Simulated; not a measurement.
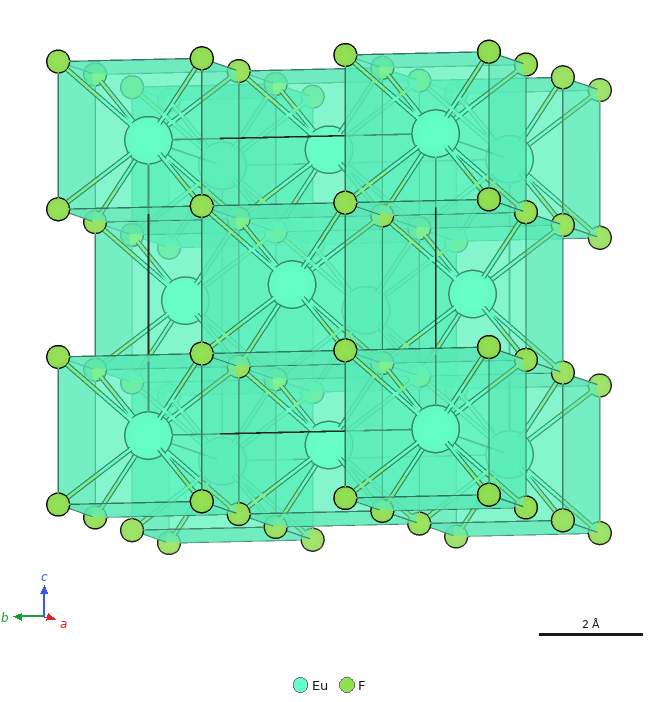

Fig. 1: The structure as given in the input (polyhedral view of the cell 4 times as large as that of the calculation, set on its symmetry axes, seen at an oblique angle; polyhedra are completed across the faces of the cell). An atom can appear more than once, as a periodic image.

## Run report: EuF2, single-point calculation

- system: EuF2 (Fm-3m, 3 atoms in the cell)
- method: DFT, PBE, plane waves, PAW, Ueff = 4 eV on Eu f, spin-polarised

The structure was built on a prototype by a generator; it need not be a known phase. Figures and captions count atoms from 1; the log counts them from 0 in places.

## Input
```yaml
crystal:
  lattice:
    - [0.0, 2.8943965667, 2.8943965667]
    - [2.8943965667, 0.0, 2.8943965667]
    - [2.8943965667, 2.8943965667, 0.0]
  atoms:
    - { symbol: Eu, position: [0.0, 0.0, 0.0], spin: 7.44 }
    - { symbol: F, position: [0.25, 0.25, 0.25] }
    - { symbol: F, position: [0.75, 0.75, 0.75] }
basis:
  ecutwfc: 420
kpoints:
  mp_grid: { grid: [8, 8, 8] }
hamiltonian:
  xc: pbe
  hubbard: { sites: [{ species: Eu, l: f, u_eff: 4.0 }] }
scf:
  occupations: { method: gaussian, width: 0.02 }
  lower_state_search: "off"
output:
  forces: true
  eigenvalues: true
  stress: true
magnetization:
  spin_polarized: true
```

Hardware: 8 threads of Intel Xeon (Granite Rapids), 32 GiB of memory available, shared host.

Launched with:
```bash
dft run input.yaml --threads 8 --pin off --max-ram 14336MiB --backend cpu --events-out ev --progress --plain --runs-dir out
```

## The program's output
```
Eu: projections on atomic orbitals take those of the free atom [Kr 4d10] 4f7 5s2 5p6 5d0 6s2, of charge +0.00 (hamiltonian.pseudopotentials.projection_atoms); the dataset's partial waves leave at most 1.0e-3 of an orbital's norm unspanned inside its sphere
F: projections on atomic orbitals take those of the free atom [He] 2s2 2p5, of charge +0.00 (hamiltonian.pseudopotentials.projection_atoms); the dataset's partial waves leave at most 1.6e-8 of an orbital's norm unspanned inside its sphere
Engine: dft, x86_64-unknown-linux-gnu
Pseudopotentials: kind: paw
Pseudopotential: Eu, paw, valence charge 17, recommended cutoff 420 eV (normal), Eu.paw
Pseudopotential: F, paw, valence charge 7, recommended cutoff 420 eV (normal), F.paw
Functional definition: PBE
  parameter kappa = 0.804
  parameter beta = 0.06672455060314922
  exchange = pbe_x(kappa = kappa, mu = beta*pi^2/3)
  correlation = pbe_c(beta = beta)
Crystal: 3 atoms, lattice volume = 48.496 Å³
Basis set: ecut = 420 eV, 941 PW (Γ), exchange–correlation on 60×60×60 points (8 copies of the dense FFT grid, shifted against one another)
Bands: 24, of which v1, the nominal top of the filled ones, is band 16 counted from 1 (15 counted from 0)
Symmetry: 48 space group operations
Space group: Fm-3m (ITA 225), of the structure as read, at distance tolerance 3.6e-5 Å
Magnetic group: BNS 225.116 (UNI 1618), of the structure as read, at distance tolerance 3.6e-5 Å
k-points: 29 of 512
Non-local potential: Eu, projectors of the file, l = 0: 3, l = 1: 2, l = 2: 2, l = 3: 3
Non-local potential: F, projectors of the file, l = 0: 2, l = 1: 2, l = 2: 1
PAW form: soft (Blöchl's): semilocal exchange-correlation on the pseudo side does not see the compensation charge
PAW one-centre angular grid: Eu, 590 points (default); XC on 64 Gauss nodes
PAW one-centre angular grid: F, 110 points (default); XC on 64 Gauss nodes
Initial density: superposition of atomic densities (chi_scale 0.1, normalization cell)
Starting moments: Σ|m| = 7.44 μB on 1 of 3 sites
Initial wavefunctions: pseudopotential atomic-orbital guess
Functional: x = pbe(κ = 0.804, μ = 0.2195149727645171), c = pbe(β = 0.06672455060314922)
SCF iter   1: F=—  HF=-10387.935781 eV  |F-HF|=—  |Δ(HF+E_count)|=         —  Δρ=2.91e-1 (↑2.91e-1 ↓2.18e-1)  dr2=6.13e0  dr2_m=2.78e1  M=7.000 μB ∫|m|=7.168 μB  β_m=1.00  ethr=3.10e-3  ⟨swp⟩=5.8  Hψ=5231  notcnv=0
preconditioner: auto → none  [insulator: Δε(μ)=3.720 eV  Ē_g=16.089 eV  σ=0.020 eV  W_gap=1.00  n_scr=14 (ndim 8)  ℏωp=28.7 eV  f_vac=0.000  D(μ)=0.00/eV (n_scr^D=0)  ε∞_Penn≈4.2]
SCF iter   2: F=—  HF=-10380.737528 eV  |F-HF|=—  |Δ(HF+E_count)|=    7.20e0  Δρ=4.62e-2 (↑4.62e-2 ↓2.48e-2)  dr2=6.01e-1  dr2_m=4.58e-1  M=7.000 μB ∫|m|=7.090 μB  β_m=1.00  ethr=3.10e-3  ⟨swp⟩=3.2  Hψ=3972  notcnv=0  defer=63
SCF iter   3: F=—  HF=-10383.357406 eV  |F-HF|=—  |Δ(HF+E_count)|=    2.62e0  Δρ=1.41e-2 (↑1.41e-2 ↓9.66e-3)  dr2=1.26e-1  dr2_m=1.21e-2  M=7.000 μB ∫|m|=7.072 μB  β_m=1.00  ethr=1.94e-3  ⟨swp⟩=3.6  Hψ=3058  notcnv=0  defer=63
SCF iter   4: F=—  HF=-10385.964319 eV  |F-HF|=—  |Δ(HF+E_count)|=    2.61e0  Δρ=5.94e-3 (↑5.94e-3 ↓3.54e-3)  dr2=4.04e-3  dr2_m=9.56e-3  M=7.000 μB ∫|m|=7.062 μB  β_m=0.30  ethr=4.07e-4  ⟨swp⟩=3.8  Hψ=4091  notcnv=0  defer=89
Mixer restart at iter 4: flushing history
spin-set hold released at iteration 4 (site moments contracting): the magnetisation degrees of freedom join the quasi-Newton model from the next iteration; the mixer history was flushed
SCF iter   5: F=—  HF=-10387.513821 eV  |F-HF|=—  |Δ(HF+E_count)|=    1.55e0  Δρ=6.16e-3 (↑2.86e-3 ↓6.16e-3)  dr2=3.96e-3  dr2_m=8.68e-3  M=7.000 μB ∫|m|=7.059 μB  β_m=0.65  ethr=1.30e-5  ⟨swp⟩=3.6  Hψ=3422  notcnv=0  defer=96
SCF iter   6: F=—  HF=-10388.885220 eV  |F-HF|=—  |Δ(HF+E_count)|=    1.37e0  Δρ=1.62e-2 (↑1.62e-2 ↓3.56e-3)  dr2=1.31e-1  dr2_m=2.64e-2  M=7.000 μB ∫|m|=7.043 μB  β_m=0.49  ethr=1.28e-5  ⟨swp⟩=4.8  Hψ=5441  notcnv=0  defer=115
SCF iter   7: F=—  HF=-10388.827644 eV  |F-HF|=—  |Δ(HF+E_count)|=   5.76e-2  Δρ=2.81e-3 (↑2.81e-3 ↓2.22e-3)  dr2=3.78e-4  dr2_m=2.71e-3  M=7.000 μB ∫|m|=7.051 μB  β_m=0.65  ethr=1.28e-5  ⟨swp⟩=4.8  Hψ=3962  notcnv=0  defer=113
SCF iter   8: F=—  HF=-10388.830804 eV  |F-HF|=—  |Δ(HF+E_count)|=   3.16e-3  Δρ=1.18e-3 (↑1.04e-3 ↓1.18e-3)  dr2=9.44e-4  dr2_m=1.86e-4  M=7.000 μB ∫|m|=7.051 μB  β_m=0.59  ethr=1.22e-6  ⟨swp⟩=2.6  Hψ=2770  notcnv=0  defer=113
SCF iter   9: F=—  HF=-10388.830669 eV  |F-HF|=—  |Δ(HF+E_count)|=   1.35e-4  Δρ=4.36e-4 (↑3.13e-4 ↓4.36e-4)  dr2=7.66e-5  dr2_m=3.65e-5  M=7.000 μB ∫|m|=7.051 μB  β_m=0.54  ethr=1.22e-6  ⟨swp⟩=2.1  Hψ=2527  notcnv=0  defer=113
SCF iter  10: F=—  HF=-10388.830661 eV  |F-HF|=—  |Δ(HF+E_count)|=   7.27e-6  Δρ=9.15e-5 (↑3.69e-5 ↓9.15e-5)  dr2=1.17e-6  dr2_m=1.72e-6  M=7.000 μB ∫|m|=7.051 μB  β_m=0.75  ethr=2.47e-7  ⟨swp⟩=2.6  Hψ=2236  notcnv=0  defer=113
iter 11 met the thresholds in force, and the SCF goes on: an eigenvalue changes by 1.05 meV, over its tolerance of 0.50 meV (output.eigenvalues, Limitations)
SCF iter  11: F=-10388.830662 eV  HF=-10388.830662 eV  |F-HF|=2.97e-8  |Δ(HF+E_count)|=   9.27e-7  Δρ=7.57e-6 (↑7.57e-6 ↓3.73e-6)  dr2=3.60e-8  dr2_m=7.48e-9  M=7.000 μB ∫|m|=7.051 μB  β_m=0.88  ethr=3.23e-10  ⟨swp⟩=10.0  Hψ=7659  notcnv=0
SCF iter  12: F=-10388.830662 eV  HF=-10388.830662 eV  |F-HF|=2.42e-10  |Δ(HF+E_count)|=   7.85e-9  Δρ=1.05e-6 (↑8.38e-7 ↓1.05e-6)  dr2=1.44e-10  dr2_m=3.05e-10  M=7.000 μB ∫|m|=7.051 μB  ethr=1.16e-10  ⟨swp⟩=2.9  Hψ=4664  notcnv=0
SCF 1 converged in 12 iterations: F = -10388.830662 eV  dr2 = 1.44e-10
  greatest PAW one-centre occupation: 1.000 electrons in one spin orbital (limit 2), on the Eu atom at site 0 (counted from 0), in its partial waves of l = 0
```

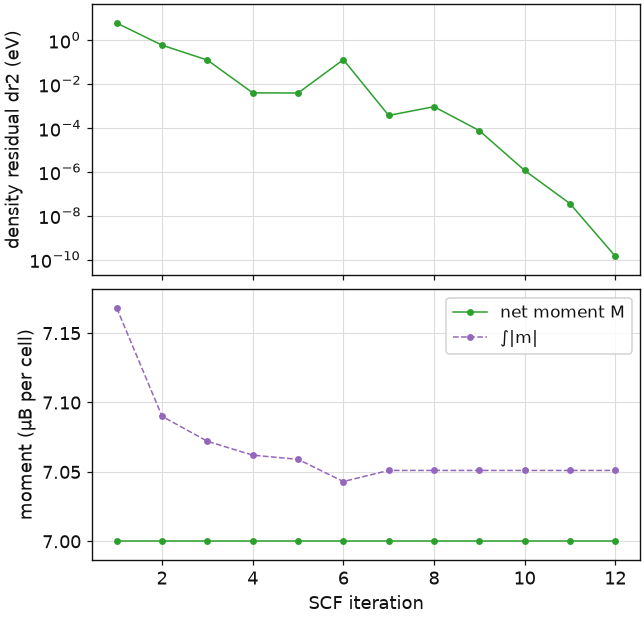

Fig. 2: Convergence of the self-consistent field: density residual dr2 and magnetic moment against the SCF iteration. The residual falls unevenly and jumps up by a factor of two or more 2 times on the way down. The net moment stays at 7.0 μB per cell.

```
SCF converged after 12 iterations
an eigenvalue changed by more than its tolerance at an iteration that met the thresholds in force, so the SCF went on 1 time: the last check found none over its tolerance
Magnetization: 7.0000 μB (19.0000 up, 12.0000 down)
Absolute magnetization: 7.0507 μB (∫|ρ↑−ρ↓|, with the PAW one-centre terms)
Spin contamination: 0.0051 ħ² per cell (⟨S²⟩ above its minimum at these occupations)
Per-site moments (μB) at R_I (Å): [(6.760216459505436, 1.0339811440978222), (-0.003002199499156104, 1.0339811440978226), (-0.0030021994991561362, 1.0339811440978222)]
Free energy (F): -10388.830662 eV
Harris-Foulkes:  -10388.830662 eV  (|F-HF|=2.42e-10)
Internal energy: -10388.830662 eV  (E = F + TS)
E sigma→0 (E₀):  -10388.830662 eV
Fermi energy:    10.870211 eV
--- Per-component energies (eV) ---
  E_band       = -40.504363
  E_kinetic    = 764.726022
  E_local      = -3024.386058  (includes V_loc(G=0)·N_el)
  E_nonlocal   = 631.517182
  E_hartree    = 1186.122532
  E_xc         = -337.363730
  E_vxc        = -408.136717  (∫ρ·V_xc dr)
  E_hubbard    = 0.069255  (on-site DFT+U / exact-exchange correction)
  E_vhub       = -13.884594  (the Hubbard potential's part of the band-sum identity)
  E_paw        = -6795.087287  (= ΣΔE_a)
  E_vpaw       = -362.590098  (= ΣTr[D̂ρ^β])
  E_aug_tail   = 0.004184  (compensation charges beyond the density's cutoff)
  E_ewald      = -2814.432762
  E_smearing   = -0.000000  (= −TS)
  E_closure    = 0.000000  (closes the sum)
  Σ components = -10388.830662   (vs F -10388.830662, Δ=0.00e0)
--- Forces (eV/Å), atoms counted from 1 ---
  atom   1  Eu    -0.00000000     0.00000000    -0.00000000
  atom   2  F     -0.00000000    -0.00000000    -0.00000000
  atom   3  F      0.00000000     0.00000000     0.00000000
  max |Σ_I F_I| component: 3.61e-31 eV/Å
--- Stress (GPa, compression-positive) ---
        4.281236       0.000000       0.000000
       -0.000000       4.281236       0.000000
        0.000000       0.000000       4.281236
  P = ⅓ Tr σ = 4.2812 GPa (42.812 kbar)
--- Band table (eV; the first three rows and the last of 58) ---
  k-point 0 ↑: bands = ["-29.8853", "-14.4602", "-14.0261", "-8.7067", "-8.7067", "-8.7067", "3.1607", "3.1607", "3.1607", "4.7769", "4.7769", "4.7769", "9.8857", "9.8857", "9.8857", "9.9525", "9.9581", "9.9581", "9.9581", "11.6576", "14.3828", "14.3828", "17.0900", "17.0900"]
  k-point 1 ↑: bands = ["-29.8804", "-14.4845", "-14.0492", "-8.7179", "-8.7179", "-8.6774", "3.2296", "3.2296", "3.3081", "4.6324", "4.7364", "4.7364", "9.8755", "9.8755", "9.8864", "9.9239", "9.9540", "9.9540", "9.9603", "12.0664", "14.4054", "14.4054", "16.8955", "17.0728"]
  k-point 2 ↑: bands = ["-29.8687", "-14.5277", "-14.1224", "-8.7446", "-8.7446", "-8.6017", "3.4027", "3.4027", "3.6633", "4.3373", "4.6334", "4.6334", "9.8407", "9.8479", "9.8479", "9.8882", "9.9524", "9.9524", "9.9829", "13.0325", "14.4611", "14.4611", "16.4829", "17.0302"]
  k-point 28 ↓: bands = ["-26.6983", "-14.4266", "-14.4266", "-6.6494", "-6.3092", "-6.3092", "3.3108", "3.8178", "4.4204", "4.4204", "4.7290", "4.8646", "13.5002", "16.1237", "16.2080", "16.2080", "18.3427", "18.3427", "18.4375", "18.5511", "18.5591", "18.5591", "18.5742", "18.7411"]
Occupation matrices written to [file]
```

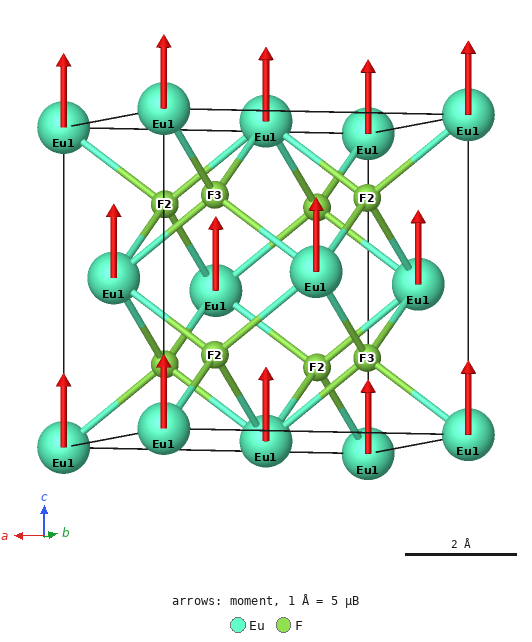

Fig. 3: Magnetic moments of the sites as red arrows (ball-and-stick view of the cell 4 times as large as that of the calculation, set on its symmetry axes, seen at an oblique angle; atoms are numbered from 1 in the order of the input); small moments hardly show. The run is collinear, so the axis drawn is arbitrary. Site moments: Eu1 (6.76 μB). They are counted near the atoms and needn't add up to the moment of the cell.

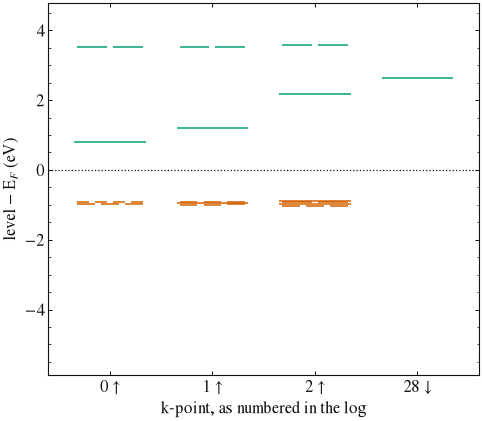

Fig. 4: Kohn–Sham levels near the Fermi level (dotted) at the few k-points that the log prints; levels within 0.02 eV of each other stand side by side. Among these points the highest filled and lowest empty levels are 1.67 eV apart; the gap on the full mesh, 1.58 eV, has an edge at a point that isn't printed.

## Results in brief

| quantity | value |
| --- | --- |
| outcome | converged |
| space group (tolerance 0.01 Å) | Fm-3m (225) |
| electrons treated | 31 |
| free energy | −10388.8307 eV |
| Fermi energy | 10.870 eV |
| gap on the k-point mesh | 1.58 eV |
| net moment of the cell | 7.00 μB |
| integrated absolute moment | 7.05 μB |
| pressure | 4.28 GPa |
| largest force (length of the vector) | under 0.001 eV/Å |
| wall time | 0.97 s (CPU time 4.8 s) |
| peak memory | 0.48 GiB |

## Remarks

Settings chosen away from the usual ones: hamiltonian.xc set to pbe (from pbesol). DFT+U on an f shell has many self-consistent states, and spin–orbit coupling is left out here.
